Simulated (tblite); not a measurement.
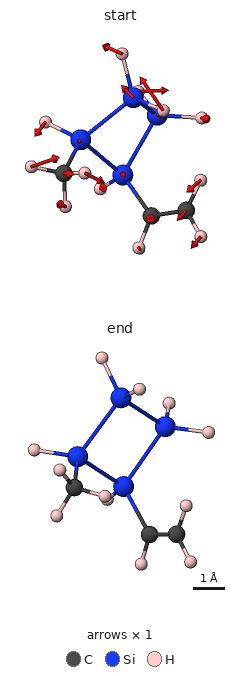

The structure of C3H12Si4 before (top) and after (bottom) a relaxation, at one scale. The red arrows give the displacements, at their true length.

The picture is a ball-and-stick view, seen at a tilt.

Method: GFN2-xTB geometry optimisation, gas phase (tblite 0.8.0). 

**What changed between the two?**

The energy falls by 1.105 eV in 139 geometry steps. The atom that moves furthest after the best rigid fit is an H atom (1.35 Å). By element the largest moves are H 1.35 Å, Si 0.62 Å, C 0.47 Å. Near-neighbour distances that change, for instance: Si–Si 2.213 → 2.366 Å, Si–Si 2.250 → 2.381 Å, Si–Si 2.226 → 2.355 Å, C–Si 1.837 → 1.906 Å. Bond angles that change, for instance: H–Si–H 114.3° → 102.6°, C–Si–H 114.9° → 104.0°, H–Si–H 112.0° → 102.4°. Among other motions, torsion angles change about C–Si by about 45°, Si–Si by about 30°, Si–Si by about 25°. The run took 1.5 s on 1 thread of Arm Neoverse V1, with other jobs on the host.
